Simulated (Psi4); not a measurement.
Single-point calculation of C$_{2}$H$_{2}$FGe

C$_{2}$H$_{2}$FGe, multiplicity 2, SMILES C#[C][GeH][F], computed with wB97X-D/def2-TZVP, UKS (Psi4 1.11).

The geometry comes from this level: PBE0-D4/def2-TZVP.

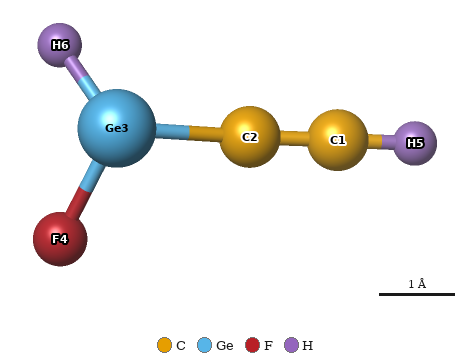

The input geometry (ball-and-stick view, seen on its broad side; atoms are numbered from 1 in the order of the input). Sticks mark near contacts. Bond lengths as drawn: C–C 1.21 Å, C–Ge 1.89 Å, C–H 1.07 Å, F–Ge 1.74 Å and Ge–H 1.55 Å.

**Key numbers**

```csv
quantity,value
outcome,converged
total energy,−2254.261498 hartree
dispersion energy,−0.001182 hartree
basis functions,153
⟨S²⟩,0.754
dipole moment,2.28 D
hardware,"1 thread of Intel Xeon (Sapphire Rapids), 16 GiB of memory available, shared host"
wall time,15 s
peak memory,0.93 GiB
```

**Input (run.py)**
```python
import psi4

psi4.set_memory(1600000000)
psi4.set_num_threads(1)
psi4.set_output_file('run.log', False)

geom = psi4.geometry("""
0 2
C     -0.259200     0.074500    -1.769000
C      0.006200     0.034600    -0.591400
Ge     0.661100    -0.021100     1.180400
F     -0.021800    -1.442400     1.919600
H     -0.516900     0.107000    -2.803300
H      0.172500     1.183400     2.017600
units angstrom
symmetry c1
""")

psi4.set_options({
    'basis': 'def2-TZVP',
    'reference': 'uks',
    'scf_type': 'df',
    'guess': 'huckel',
})

E = psi4.energy('wb97x-d', molecule=geom)
print('E =', round(E, 9))
```

Launch command:
```bash
python run.py
```

**Log**
```
:19:49:27,56 INFO     [psi4.driver.driver:534] Return energy(): -2254.261498059923

    h
    h
    h

    -----------------------------------------------------------------------

    Memory:     1.5 GiB
    Threads:    1
                ecpint, einsums, f̶o̶r̶t̶e̶, gauxc, gcp, g̶d̶m̶a̶, geometric, g̶p̶u̶_̶d̶f̶c̶c̶,
                i̶n̶t̶e̶g̶r̶a̶t̶o̶r̶x̶x̶, i̶p̶i̶, libefp, m̶d̶i̶, m̶p̶2̶d̶, m̶r̶c̶c̶, ooo,
                o̶p̶e̶n̶f̶e̶r̶m̶i̶o̶n̶p̶s̶i̶4̶, pcmsolver, p̶s̶i̶4̶f̶o̶c̶k̶c̶i̶, p̶s̶i̶x̶a̶s̶,
                p̶y̶e̶i̶n̶s̶u̶m̶s̶, r̶e̶s̶p̶, s̶i̶m̶i̶n̶t̶, s̶n̶s̶m̶p̶2̶,
                v̶2̶r̶d̶m̶_̶c̶a̶s̶s̶c̶f̶

   => Loading Basis Set <=

    Name: DEF2-TZVP
    Role: ORBITAL
    Keyword: BASIS

   => WB97X-D: Empirical Dispersion <=

    Chai and Head-Gordon Dispersion Correction

        s6 =       1.000000

         ---------------------------------------------------------
                                   SCF
                              UKS Reference
                        1 Threads,   1525 MiB Core
         ---------------------------------------------------------

  ==> Geometry <==

    Molecular point group: c1
    Full point group: C1

    Geometry (in Angstrom), charge = 0, multiplicity = 2:

       Center              X                  Y                   Z               Mass
    ------------   -----------------  -----------------  -----------------  -----------------
         C           -0.638162819623     0.296077205779    -2.564468626297    12.000000000000
         C           -0.372762819623     0.256177205779    -1.386868626297    12.000000000000
         GE           0.282137180377     0.200477205779     0.384931373703    73.921177761000
         F           -0.400762819623    -1.220822794221     1.124131373703    18.998403162730
         H           -0.895862819623     0.328577205779    -3.598768626297     1.007825032230
         H           -0.206462819623     1.404977205779     1.222131373703     1.007825032230

  Running in c1 symmetry.

  Rotational constants: A =      0.43780  B =      0.10146  C =      0.08366 [cm^-1]
  Rotational constants: A =  13125.01866  B =   3041.65819  C =   2507.97136 [MHz]
  Nuclear repulsion =  231.057595401957400

  Charge       = 0
  Multiplicity = 2
  Electrons    = 55
  Nalpha       = 28
  Nbeta        = 27

  ==> Algorithm <==

  SCF Algorithm Type is DF.
  DIIS enabled.
  MOM disabled.
  Fractional occupation disabled.
  Guess Type is HUCKEL.
  Energy threshold   = 1.00e-06
  Density threshold  = 1.00e-06
  Integral threshold = 1.00e-12

  ==> Primary Basis <==

  Basis Set: DEF2-TZVP
    Blend: DEF2-TZVP
    Number of shells: 57
    Number of basis functions: 153
    Number of Cartesian functions: 175
    Spherical Harmonics?: true
    Max angular momentum: 3

  ==> DFT Potential <==

   => LibXC <=

    Version 7.1.2

   => Composite Functional: WB97X-D <=

    wB97X-D Hyb-GGA Exchange-Correlation Functional

    Deriv               =              1
    GGA                 =           TRUE
    Meta                =          FALSE

    Exchange Hybrid     =           TRUE
    MP2 Hybrid          =          FALSE

   => Exchange-Correlation Functionals <=

    1.0000   wB97X-D range-separated functional

   => Exact (HF) Exchange <=

    0.7780            HF,LR [omega = 0.2000]
    0.2220               HF

   => LibXC Density Thresholds  <==

    XC_HYB_GGA_XC_WB97X_D:  1.00E-14

   => Molecular Quadrature <=

    Radial Scheme          =       TREUTLER
    Pruning Scheme         =           NONE
    Nuclear Scheme         =       TREUTLER

    Blocking Scheme        =         OCTREE
    BS radius alpha        =              1
    Pruning alpha          =              1
    Radial Points          =             75
    Spherical Points       =            302
    Total Points           =         130039
    Total Blocks           =           1032
    Max Points             =            255
    Max Functions          =            149
    Weights Tolerance      =       1.00E-15

   => Loading Basis Set <=

    Name: (DEF2-TZVP AUX)
    Role: JKFIT
    Keyword: DF_BASIS_SCF

  ==> Integral Setup <==

  DFHelper Memory: AOs need 0.271 GiB; user supplied 0.705 GiB.
  SCF_SUBTYPE=INCORE selected. In-core MEM_DF algorithm will be used.
  Using in-core AOs.

  ==> MemDFJK: Density-Fitted J/K Matrices <==

    J tasked:                   Yes
    K tasked:                   Yes
    wK tasked:                  Yes
    Omega:                2.000E-01
    Memory [MiB]:               722
    Algorithm:                 Core
    Schwarz Cutoff:           1E-12
    Mask sparsity (%):       4.8101
    Fitting Condition:        1E-10

   => Auxiliary Basis Set <=

  Basis Set: (DEF2-TZVP AUX)
    Blend: DEF2-UNIVERSAL-JKFIT
    Number of shells: 147
    Number of basis functions: 529
    Number of Cartesian functions: 682
    Spherical Harmonics?: true
    Max angular momentum: 5

  Cached 100.0% of DFT collocation blocks in 0.412 [GiB].

  Minimum eigenvalue in the overlap matrix is 2.5045070397E-05.
  Reciprocal condition number of the overlap matrix is 4.2442574911E-06.
    Using symmetric orthogonalization.

  ==> Pre-Iterations <==

   -------------------------------------------------------
    Irrep   Nso     Nmo     Nalpha   Nbeta   Ndocc  Nsocc
   -------------------------------------------------------
     A        153     153      28      27      27       1
   -------------------------------------------------------
    Total     153     153      28      27      27       1
   -------------------------------------------------------

  ==> Iterations <==

                           Total Energy        Delta E     RMS |[F,P]|

   @DF-UKS iter   1: -2252.94342942721005   -2.25294e+03   1.51562e-02 DIIS/ADIIS
   @DF-UKS iter   2: -2252.93343726233206    9.99216e-03   1.43154e-02 DIIS/ADIIS
   @DF-UKS iter   3: -2254.19369989097095   -1.26026e+00   2.85398e-03 DIIS/ADIIS
   @DF-UKS iter   4: -2254.25116484208957   -5.74650e-02   8.48807e-04 DIIS/ADIIS
   @DF-UKS iter   5: -2254.25776131975772   -6.59648e-03   4.65472e-04 DIIS/ADIIS
   @DF-UKS iter   6: -2254.26079327652360   -3.03196e-03   1.12518e-04 DIIS/ADIIS
   @DF-UKS iter   7: -2254.26127373032523   -4.80454e-04   6.67931e-05 DIIS
   @DF-UKS iter   8: -2254.26143681706344   -1.63087e-04   3.29052e-05 DIIS
   @DF-UKS iter   9: -2254.26147797888052   -4.11618e-05   1.41830e-05 DIIS
   @DF-UKS iter  10: -2254.26149052846085   -1.25496e-05   7.25801e-06 DIIS
   @DF-UKS iter  11: -2254.26149618901854   -5.66056e-06   3.80980e-06 DIIS
   @DF-UKS iter  12: -2254.26149782767288   -1.63865e-06   1.53854e-06 DIIS
   @DF-UKS iter  13: -2254.26149805992281   -2.32250e-07   6.94819e-07 DIIS
  Energy and wave function converged.

  ==> Post-Iterations <==

   Electrons on quadrature grid:
      Nalpha   =   28.0000017339 ; deviation = 1.734e-06
      Nbeta    =   27.0000009700 ; deviation = 9.700e-07
      Ntotal   =   55.0000027039 ; deviation = 2.704e-06

   @Spin Contamination Metric:   3.901140894E-03
   @S^2 Expected:                7.500000000E-01
   @S^2 Observed:                7.539011409E-01
   @S   Expected:                5.000000000E-01
   @S   Observed:                5.000000000E-01

    Orbital Energies [Eh]
    ---------------------

    Alpha Occupied:

       1A   -399.039405     2A    -49.986484     3A    -44.485498
       4A    -44.484081     5A    -44.483318     6A    -24.780763
       7A    -10.313455     8A    -10.302308     9A     -6.375466
      10A     -4.541491    11A     -4.539513    12A     -4.536655
      13A     -1.366036    14A     -1.352234    15A     -1.350867
      16A     -1.349198    17A     -1.348557    18A     -1.242960
      19A     -0.868555    20A     -0.694911    21A     -0.634326
      22A     -0.536860    23A     -0.521038    24A     -0.504871
      25A     -0.460391    26A     -0.405625    27A     -0.394011
      28A     -0.310444

    Alpha Virtual:

      29A      0.034438    30A      0.064936    31A      0.119094
      32A      0.131955    33A      0.143944    34A      0.151464
      35A      0.209060    36A      0.245323    37A      0.276958
      38A      0.284754    39A      0.289496    40A      0.307029
      41A      0.308927    42A      0.364622    43A      0.383469
      44A      0.409095    45A      0.421781    46A      0.430745
      47A      0.447827    48A      0.477441    49A      0.512383
      50A      0.523508    51A      0.596006    52A      0.652926
      53A      0.674951    54A      0.701135    55A      0.721338
      56A      0.762463    57A      0.770944    58A      0.790080
      59A      0.840892    60A      0.899033    61A      0.922443
      62A      0.947563    63A      0.967068    64A      0.979487
      65A      0.996576    66A      1.000468    67A      1.010573
      68A      1.060083    69A      1.112387    70A      1.124944
      71A      1.192196    72A      1.222524    73A      1.228908
      74A      1.249742    75A      1.299579    76A      1.327599
      77A      1.387637    78A      1.498265    79A      1.525496
      80A      1.539444    81A      1.647162    82A      1.690141
      83A      1.698533    84A      1.716568    85A      1.747396
      86A      1.890636    87A      1.932970    88A      1.950827
      89A      2.132535    90A      2.145052    91A      2.179666
      92A      2.262150    93A      2.356745    94A      2.379410
      95A      2.390499    96A      2.444488    97A      2.468380
      98A      2.562346    99A      2.586865   100A      2.597727
     101A      2.612154   102A      2.655390   103A      2.706060
     104A      2.744283   105A      2.762544   106A      2.809054
     107A      2.820858   108A      2.853369   109A      2.874638
     110A      2.929199   111A      3.005601   112A      3.007991
     113A      3.021041   114A      3.042723   115A      3.063395
     116A      3.076726   117A      3.159371   118A      3.177877
     119A      3.207527   120A      3.253088   121A      3.398423
     122A      3.436743   123A      3.496160   124A      3.603117
     125A      3.693567   126A      3.707143   127A      3.824541
     128A      3.853172   129A      4.029139   130A      4.116805
     131A      4.275793   132A      4.585106   133A      4.717058
     134A      4.740657   135A      4.806877   136A      5.089709
     137A      5.328550   138A      6.398164   139A      6.980511
     140A      6.981577   141A      6.983749   142A      6.992610
     143A      7.015009   144A      7.037573   145A      7.075451
     146A      8.394780   147A      8.413216   148A      8.615679
     149A      8.653287   150A      8.971770   151A     22.283245
     152A     22.898099   153A     57.011463

    Beta Occupied:

       1A   -399.038019     2A    -49.985400     3A    -44.483439
       4A    -44.482974     5A    -44.482598     6A    -24.778213
       7A    -10.311912     8A    -10.301882     9A     -6.373056
      10A     -4.538713    11A     -4.536388    12A     -4.535726
      13A     -1.363817    14A     -1.349754    15A     -1.348347
      16A     -1.346681    17A     -1.346176    18A     -1.236883
      19A     -0.864424    20A     -0.681878    21A     -0.627791
      22A     -0.528802    23A     -0.512160    24A     -0.493809
      25A     -0.450171    26A     -0.393579    27A     -0.391518

    Beta Virtual:

      28A     -0.077848    29A      0.039443    30A      0.076967
      31A      0.123348    32A      0.134276    33A      0.147606
      34A      0.155667    35A      0.211043    36A      0.246102
      37A      0.283741    38A      0.285304    39A      0.292095
      40A      0.308042    41A      0.312847    42A      0.371417
      43A      0.385998    44A      0.411425    45A      0.422163
      46A      0.431945    47A      0.448581    48A      0.480532
      49A      0.517576    50A      0.526364    51A      0.597670
      52A      0.654557    53A      0.676177    54A      0.702844
      55A      0.723552    56A      0.765188    57A      0.772730
      58A      0.791166    59A      0.846014    60A      0.901148
      61A      0.927592    62A      0.962736    63A      0.973641
      64A      0.980557    65A      0.998525    66A      1.009160
      67A      1.013076    68A      1.069736    69A      1.115131
      70A      1.138084    71A      1.200123    72A      1.229794
      73A      1.238723    74A      1.259647    75A      1.312412
      76A      1.334835    77A      1.391726    78A      1.505520
      79A      1.528119    80A      1.545286    81A      1.651709
      82A      1.691704    83A      1.700225    84A      1.718695
      85A      1.749731    86A      1.898925    87A      1.938251
      88A      1.963379    89A      2.135543    90A      2.148312
      91A      2.181959    92A      2.268458    93A      2.360075
      94A      2.380576    95A      2.392539    96A      2.450770
      97A      2.473850    98A      2.565634    99A      2.589676
     100A      2.600599   101A      2.615461   102A      2.658645
     103A      2.713360   104A      2.747352   105A      2.765205
     106A      2.813092   107A      2.824433   108A      2.858196
     109A      2.876830   110A      2.933322   111A      3.008244
     112A      3.010691   113A      3.024554   114A      3.046938
     115A      3.068383   116A      3.081377   117A      3.162018
     118A      3.180201   119A      3.211541   120A      3.255994
     121A      3.403821   122A      3.439773   123A      3.498208
     124A      3.606797   125A      3.696216   126A      3.709736
     127A      3.828855   128A      3.855559   129A      4.040535
     130A      4.121162   131A      4.278856   132A      4.589980
     133A      4.720534   134A      4.743028   135A      4.810054
     136A      5.094161   137A      5.331323   138A      6.401434
     139A      6.985221   140A      6.985522   141A      6.986359
     142A      6.996138   143A      7.019341   144A      7.040482
     145A      7.079633   146A      8.401084   147A      8.419576
     148A      8.623834   149A      8.657454   150A      8.977773
     151A     22.285306   152A     22.899028   153A     57.013527

    Final Occupation by Irrep:
              A
    DOCC [    27 ]
    SOCC [     1 ]
    NA   [    28 ]
    NB   [    27 ]

  @DF-UKS Final Energy: -2254.26149805992281

   => Energetics <=

    Nuclear Repulsion Energy =            231.0575954019573999
    One-Electron Energy =               -3597.5184557471538938
    Two-Electron Energy =                1186.7056113233056749
    DFT Exchange-Correlation Energy =     -74.5050667563718463
    Empirical Dispersion Energy =          -0.0011822816598261
    VV10 Nonlocal Energy =                  0.0000000000000000
    Total Energy =                      -2254.2614980599228147

  UHF NO Occupations:
  HONO-2 :   26  A 1.9996202
  HONO-1 :   27  A 1.9986993
  HONO-0 :   28  A 1.0000000
  LUNO+0 :   29  A 0.0013007
  LUNO+1 :   30  A 0.0003798
  LUNO+2 :   31  A 0.0001713
  LUNO+3 :   32  A 0.0000314

Computation Completed

Properties will be evaluated at   0.000000,   0.000000,   0.000000 [a0]

Properties computed using the SCF density matrix

 Multipole Moments:

 ------------------------------------------------------------------------------------
     Multipole            Electronic (a.u.)      Nuclear  (a.u.)        Total (a.u.)
 ------------------------------------------------------------------------------------

 L = 1.  Multiply by 2.5417464519 to convert [e a0] to [Debye]
 Dipole X            :          3.5443194           -3.3001328            0.2441866
 Dipole Y            :         -0.2358148            0.8975185            0.6617037
 Dipole Z            :          6.3409775           -6.8968852           -0.5559076
 Magnitude           :                                                    0.8980602

 ------------------------------------------------------------------------------------

	total time  =         14 seconds =       0.23 minutes
```
